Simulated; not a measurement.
# Two runs on C2H8OSi

System: C2H8OSi.
Method of run 1: RKS PBE-D4/def2-TZVPP.

The geometry comes from this level: PBE0-D4/def2-TZVP. Text and figures count atoms from 1; the logs count them from 0 in places.

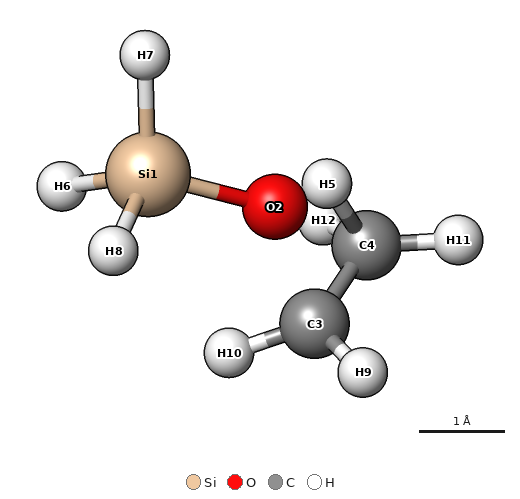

Fig. 1: The input geometry (ball-and-stick view, seen at a tilt; atoms are numbered from 1 in the order of the input). Bond lengths as drawn: C–C 1.40 Å, C–H 1.08 to 1.34 Å, H–Si 1.49 to 1.50 Å and O–Si 1.64 Å.

## Input file, run 1
```yaml
crystal:
  periodic: [false, false, false]
  atoms:
    - {symbol: Si, position_ang: [0.325256, 0.814918, 1.795677]}
    - {symbol: O, position_ang: [0.761315, 0.179160, 0.347963]}
    - {symbol: C, position_ang: [-0.258382, -1.095111, -0.743684]}
    - {symbol: C, position_ang: [-0.286694, -0.229401, -1.842501]}
    - {symbol: H, position_ang: [0.361910, 0.449058, -0.880924]}
    - {symbol: H, position_ang: [-1.152679, 1.039537, 1.859924]}
    - {symbol: H, position_ang: [1.001165, 2.122027, 2.020157]}
    - {symbol: H, position_ang: [0.680829, -0.107296, 2.910639]}
    - {symbol: H, position_ang: [0.491943, -1.869274, -0.650166]}
    - {symbol: H, position_ang: [-1.108571, -1.179966, -0.076821]}
    - {symbol: H, position_ang: [0.395865, -0.408060, -2.664942]}
    - {symbol: H, position_ang: [-1.211957, 0.284410, -2.075522]}
basis:
  gaussian: {orbitals: def2-TZVPP}
hamiltonian: {xc: pbe, dispersion: d4}
```

Command:
```bash
dft run in.yaml --threads 4 --pin off --events-out ev --progress --plain --max-ram 9574MiB
```

Hardware: 4 threads of Arm Neoverse V1, 23 GiB of memory available, shared host.

## Output (run 1)
```
Functional definition: PBE
  parameter kappa = 0.804
  parameter beta = 0.06672455060314922
  exchange = pbe_x(kappa = kappa, mu = beta*pi^2/3)
  correlation = pbe_c(beta = beta)
1271 factors; their error is unknown
mean field evaluation 1: about -12108.1454 eV, gradient 7.5e1 eV
mean field evaluation 2: about -12060.2880 eV, gradient 1.6e2 eV
mean field evaluation 4: about -12118.8354 eV, gradient 2.0e1 eV
mean field evaluation 8: about -12119.7214 eV, gradient 3.0e-1 eV
mean field evaluation 16: about -12119.6833 eV, gradient 3.7e-4 eV
mean field -12119.68330171 eV, -445.3901463215 hartree, gradient 5.1e-5 eV, S^2 0.000000; 0 other end points of the search recorded, 0 dependent functions left out
reference -12119.68334655 eV, -445.3901479694 hartree; 21, 21 occupied and 226, 226 virtual orbitals, 1271 factors
Total energy: -12119.88775776 eV, -445.3976599426 hartree
```

The input of run 2 differs as follows (lines with − go, lines with + come):
```diff
-    - {symbol: Si, position_ang: [0.325256, 0.814918, 1.795677]}
-    - {symbol: O, position_ang: [0.761315, 0.179160, 0.347963]}
-    - {symbol: C, position_ang: [-0.258382, -1.095111, -0.743684]}
-    - {symbol: C, position_ang: [-0.286694, -0.229401, -1.842501]}
-    - {symbol: H, position_ang: [0.361910, 0.449058, -0.880924]}
-    - {symbol: H, position_ang: [-1.152679, 1.039537, 1.859924]}
-    - {symbol: H, position_ang: [1.001165, 2.122027, 2.020157]}
-    - {symbol: H, position_ang: [0.680829, -0.107296, 2.910639]}
-    - {symbol: H, position_ang: [0.491943, -1.869274, -0.650166]}
-    - {symbol: H, position_ang: [-1.108571, -1.179966, -0.076821]}
-    - {symbol: H, position_ang: [0.395865, -0.408060, -2.664942]}
-    - {symbol: H, position_ang: [-1.211957, 0.284410, -2.075522]}
+    - {symbol: Si, position_ang: [0.408390, 0.603882, 1.929237]}
+    - {symbol: O, position_ang: [0.430421, 0.510823, 0.290401]}
+    - {symbol: C, position_ang: [-0.347156, -0.427956, -0.428923]}
+    - {symbol: C, position_ang: [-0.101682, -0.251385, -1.905992]}
+    - {symbol: H, position_ang: [-0.377370, 0.756683, -2.221443]}
+    - {symbol: H, position_ang: [-0.963290, 0.905638, 2.428006]}
+    - {symbol: H, position_ang: [1.340367, 1.692293, 2.302852]}
+    - {symbol: H, position_ang: [0.844857, -0.682492, 2.542516]}
+    - {symbol: H, position_ang: [-0.081695, -1.447681, -0.118476]}
+    - {symbol: H, position_ang: [-1.411851, -0.283306, -0.200439]}
+    - {symbol: H, position_ang: [0.953229, -0.407567, -2.139399]}
+    - {symbol: H, position_ang: [-0.694221, -0.968931, -2.478540]}
```

What does this change do to the results?

With the same method and basis, run 2 lies 58.8 kcal/mol lower.

## Output (run 2)
```
Functional definition: PBE
  parameter kappa = 0.804
  parameter beta = 0.06672455060314922
  exchange = pbe_x(kappa = kappa, mu = beta*pi^2/3)
  correlation = pbe_c(beta = beta)
1271 factors; their error is unknown
mean field evaluation 1: about -12110.6207 eV, gradient 7.4e1 eV
mean field evaluation 2: about -12072.6271 eV, gradient 1.5e2 eV
mean field evaluation 4: about -12121.9506 eV, gradient 1.3e1 eV
mean field evaluation 8: about -12122.2762 eV, gradient 2.6e-1 eV
mean field evaluation 16: about -12122.2375 eV, gradient 1.8e-4 eV
mean field -12122.23746511 eV, -445.4840100951 hartree, gradient 3.5e-5 eV, S^2 0.000000; 0 other end points of the search recorded, 0 dependent functions left out
reference -12122.23751322 eV, -445.4840118631 hartree; 21, 21 occupied and 226, 226 virtual orbitals, 1271 factors
Total energy: -12122.43617780 eV, -445.4913126517 hartree
```

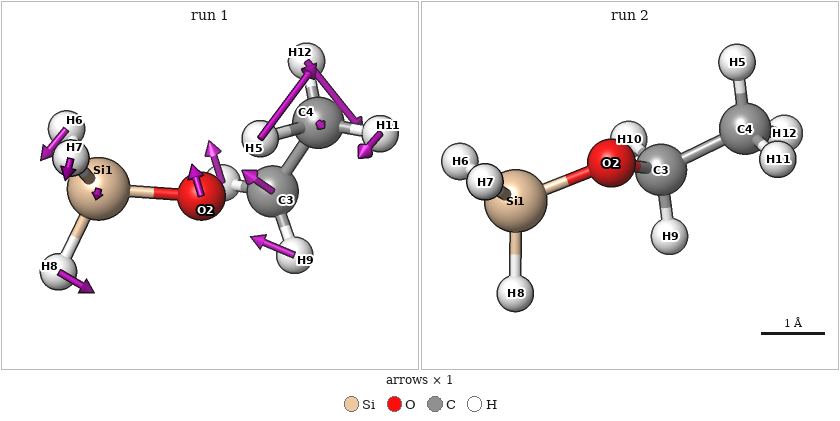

Fig. 2: The two input geometries at one scale (ball-and-stick view, seen at a tilt). The pink arrows on the first give the shifts of the atoms after the best rigid fit, at true length. The atom that moves furthest after the best rigid fit is H5 (1.63 Å). Largest moves by element: H 1.63 Å, C 0.70 Å, O 0.56 Å, Si 0.20 Å. Among the contacts that change: O2–C3 1.963 → 1.415 Å, C4–H5 1.344 → 1.092 Å, C3–C4 1.399 → 1.508 Å, C3–H10 1.084 → 1.099 Å.

## The two runs side by side

```tsv
quantity	run 1	run 2
outcome	converged	converged
total energy (hartree)	−445.397660	−445.491313
basis functions	247	247
wall time (shared host)	2 s	1.9 s
```
